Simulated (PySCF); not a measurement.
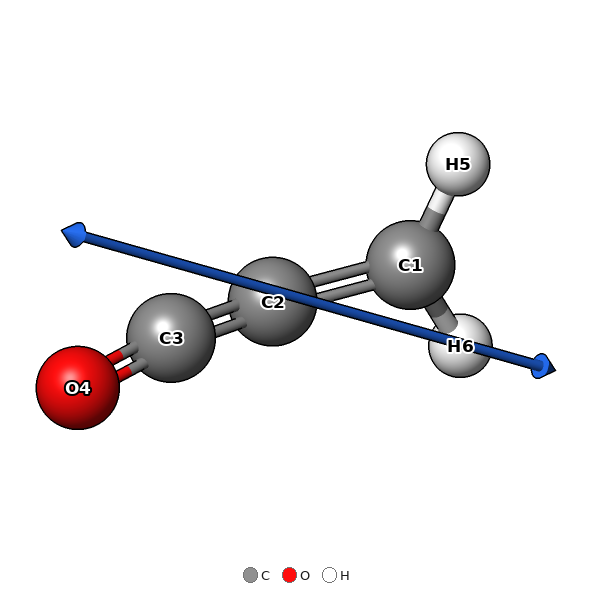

The double arrow shows the direction of the transition dipole to excited singlet state 3 (its length means nothing). Geometry: a distorted geometry made from a computed GFN2-xTB structure, not a minimum. Properties computed with TDDFT CAM-B3LYP/def2-SVPD, vertical, gas phase, core orbitals frozen in the response (PySCF 2.14.0).

Question: Where does the transition lie, and how strong is it?

Answer: 6.19 eV (200 nm), oscillator strength 0.019, mainly HOMO → LUMO+1 (weight 0.87); transition dipole 0.89 D.

The TDDFT CAM-B3LYP/def2-SVPD run behind this (6 atoms in its input) took 4.1 s of wall time on one thread (processor not recorded).
